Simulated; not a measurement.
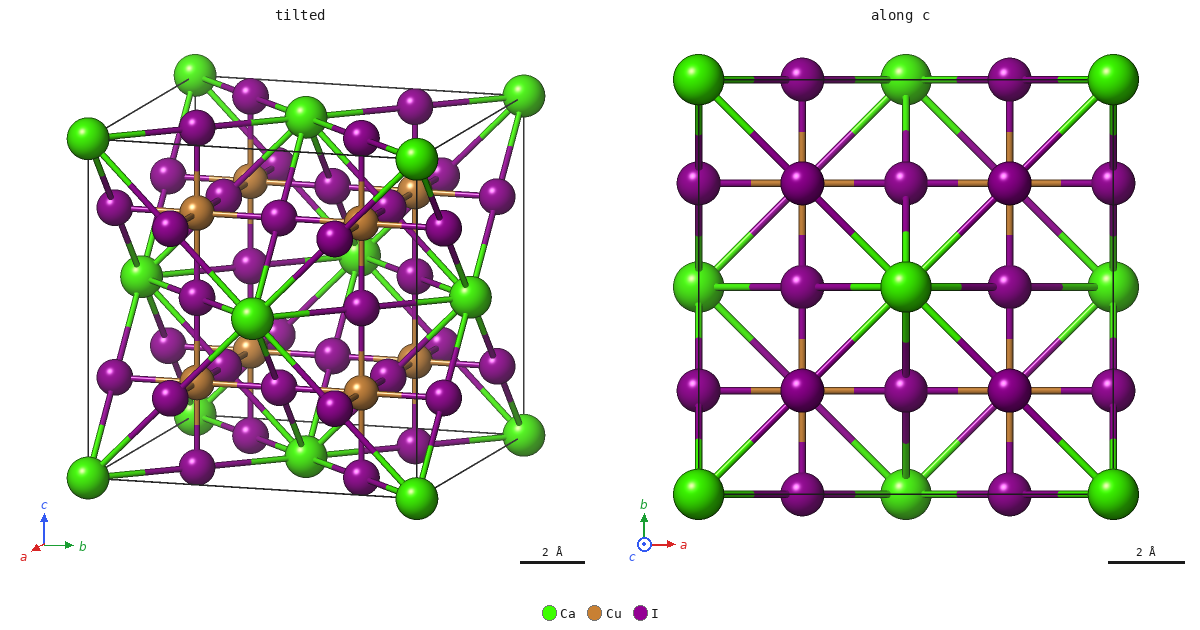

View slightly off an axis and along the c axis, drawn as a ball-and-stick model. The wireframe shows the conventional unit cell. Cell: a = 10.95 Å, b = 10.95 Å, c = 10.95 Å, α = 90.00°, β = 90.00°, γ = 90.00°.

Its origin is a structure type filled with these elements by a generator (whether the compound takes this form wasn't checked). Earlier steps of the study may have refined or changed the cell and positions. An electronic-structure calculation with the program was run on it.

Question: Characterise what is shown.

Answer: Chemical formula CaCu2I6. Space group: Fm-3m (No. 225). Lattice: face-centred cubic. The cell has 36 atoms, namely 4 Ca, 8 Cu, 24 I. Ca bonds to twelve I in a cuboctahedral arrangement at about 3.9 Å. The coordination shell of Cu holds six I in an octahedral arrangement at about 2.7 Å. Each I atom has two Ca and two Cu in a distorted square planar arrangement (about 3.9 Å to Ca, 2.7 Å to Cu) around it. The bonds build a three-dimensional framework.

Run with an electronic-structure code, DFT PBE, scalar-relativistic, plane waves, PAW and these settings: a basis cut at 420 eV, k-points about 0.17 Å⁻¹ apart, Gaussian smearing of 0.1 eV, no spin polarisation.

Question: Predict the gap.

Answer: A metal: bands cross the Fermi level.

Question: How charged are the atoms, by the Bader scheme?

Answer: Ca +1.62 e; Cu +0.44 e; I -0.42 e.

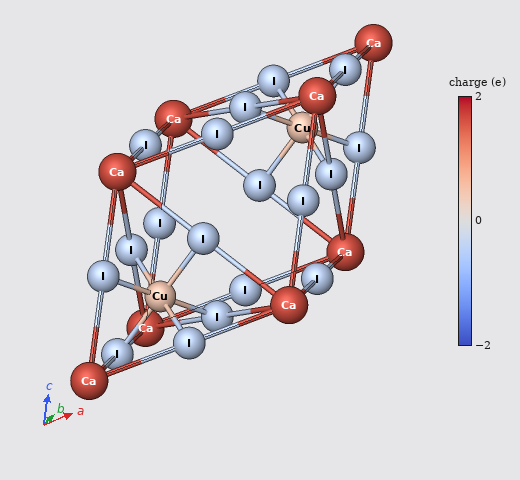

The atoms coloured by those charges. The run's cell of 9 atoms is drawn, so axes and origin can differ from the first picture.

Question: Are forces and stress small enough to call this relaxed?

Answer: Yes. All forces vanish to within 0.01 eV/Å. The pressure is 0.0 GPa, close to zero.

The PBE single point behind this (9 atoms in its input) took 2.9 min on one thread of Arm Neoverse V2, with a peak memory of 1.5 GiB. Launch command: `dft run input.yaml --threads 1 --pin off --max-ram 2560MiB --backend cpu --events-out ev --progress --plain --runs-dir out`. The host was shared, and the program was a development build.
